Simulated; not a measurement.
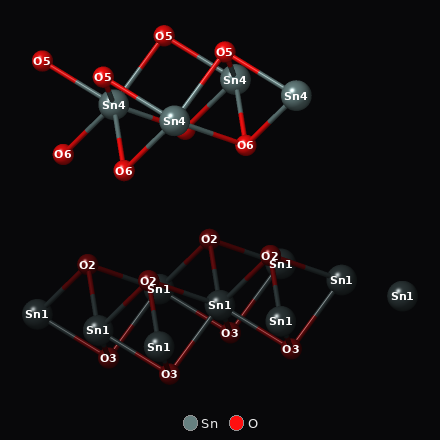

The system is a bilayer of two SnO₂ sheets of the 1H type, the upper one turned by 180 degrees about the normal (6 atoms in the cell); the picture shows the structure at the first grid point; the lower layer is drawn fainter. The upper layer of a bilayer is slid over the lower one; relaxed at each slide: nothing; the origin of the map has O6 above O2; the distance between the facing planes is held at 2.90 Å. Places are given modulo a cell vector. The map is drawn in real space over the plane of the slide. Grid: 6 × 6 points; 10 points were computed and 26 follow by symmetry. All energies are given in meV/Å² relative to the lowest grid point. At a held distance the lowest stacking need not be the one that binds best once the distance relaxes. Computed with DFT PBE+D3(BJ), scalar-relativistic, plane waves, PAW. Settings: cutoff 420 eV, k-mesh 9×9×1, gaussian smearing 0.05 eV, no spin polarisation.

Its coordinates:

```xyz
6
Lattice="3.0899 0.0000 0.0000 -1.5450 2.6759 0.0000 0.0000 0.0000 22.4215" Properties=species:S:1:pos:R:3 pbc="T T T"
Sn    0.0000    0.0000    5.7304
O     0.0000    1.7840    6.9607
O     0.0000    1.7840    4.5000
Sn    0.0000    3.5679   11.0911
O     0.0000    1.7840   12.3215
O     0.0000    1.7840    9.8607
```

Range: slide of the upper layer along the first cell vector from 0.000 to 0.833; slide of the upper layer along the second cell vector from 0.000 to 0.833.

**Predict the map.**

The lowest grid point is at (4/6, 2/6) of the cell vectors. A higher local minimum lies near (2/6, 4/6) of the cell vectors (0.74 meV/Å² above the lowest at that grid point). The highest grid point, (0/6, 0/6) of the cell vectors, lies 5.12 meV/Å² above the lowest. On the interpolated surface the easiest way out of the lowest well to the well at (2/6, 4/6) of the cell vectors passes a barrier of about 0.94 meV/Å². Facing atoms of the upper layer at the lowest point: O above Sn of a deeper plane, the Sn behind them above O; at the highest: O above O.

| second ↓, first → | 0/6 | 1/6 | 2/6 | 3/6 | 4/6 | 5/6 |
| --- | --- | --- | --- | --- | --- | --- |
| 5/6 | 4.02 | 2.54 | 1.11 | 1.11 | 2.54 | 4.02 |
| 4/6 | 1.89 | 1.11 | 0.74 | 1.11 | 1.89 | 2.29 |
| 3/6 | 0.85 | 1.11 | 1.11 | 0.85 | 0.62 | 0.62 |
| 2/6 | 1.89 | 2.54 | 1.89 | 0.62 | 0.00 | 0.62 |
| 1/6 | 4.02 | 4.02 | 2.29 | 0.62 | 0.62 | 2.29 |
| 0/6 | 5.12 | 4.02 | 1.89 | 0.85 | 1.89 | 4.02 |

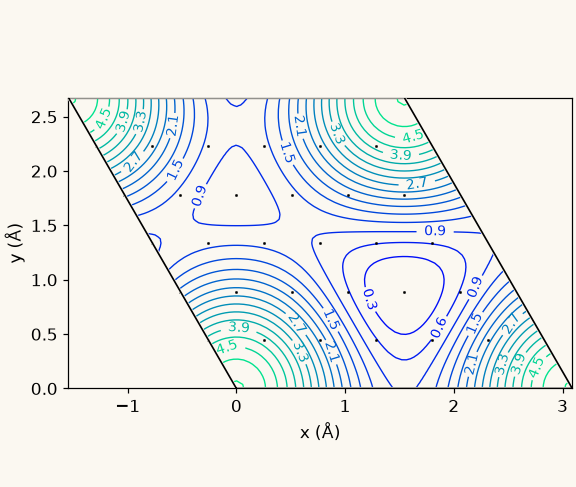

Drawn: contour lines labelled in meV/Å², dots at the grid points, the outline of one cell of the plane. Between grid points the surface is interpolated.

Each point was launched as `dft run input.yaml --threads 1 --pin off --max-ram 3072MiB --backend cpu --events-out ev --progress --plain --runs-dir out`. The whole map (10 points run) took 3.7 min on 1 thread of Arm Neoverse V1, on a shared host.

PAW datasets: the set soft_1.
